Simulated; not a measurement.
# Layer-resolved density of states of K/Pb(111)

The density of states of K/Pb(111), projected onto the atoms of each layer (LDA, 5 × 5 k-points in the plane). Symbols along the top name the layers, the dashed line is the Fermi level. The brightest or darkest 1 % of values share one colour.

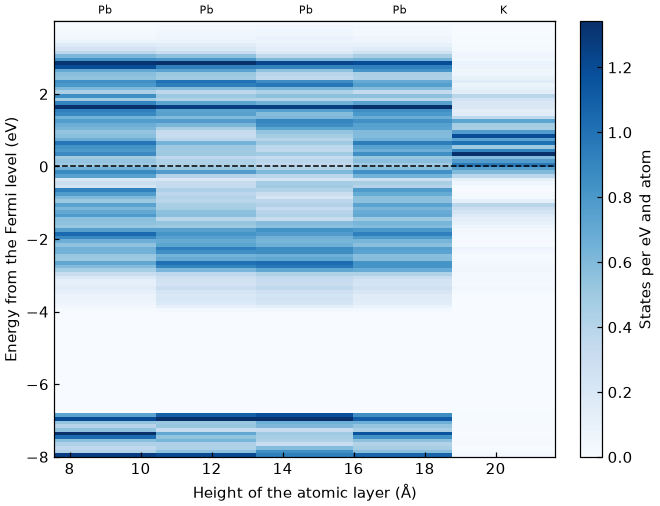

Within 1 eV of the Fermi level the Pb layers at 9.0 and 17.3 Å have the most states, 0.63 per eV and atom, and the Pb layer at 14.7 Å the fewest, 0.41. There is one K atom to 42.4 Å² of surface. K sits on the upper face alone, on top of metal atoms; whether it would rather sit elsewhere isn't told here. The lower face is bare. Spin–orbit coupling is left out.

Values given without a source come from calculations.

The run (relaxation of atoms and DOS, LDA, KPb16, 17 atoms, k-mesh 5×5×1, cutoff 420 eV) took 3.6 min on 4 threads of Arm Neoverse V1, shared host.
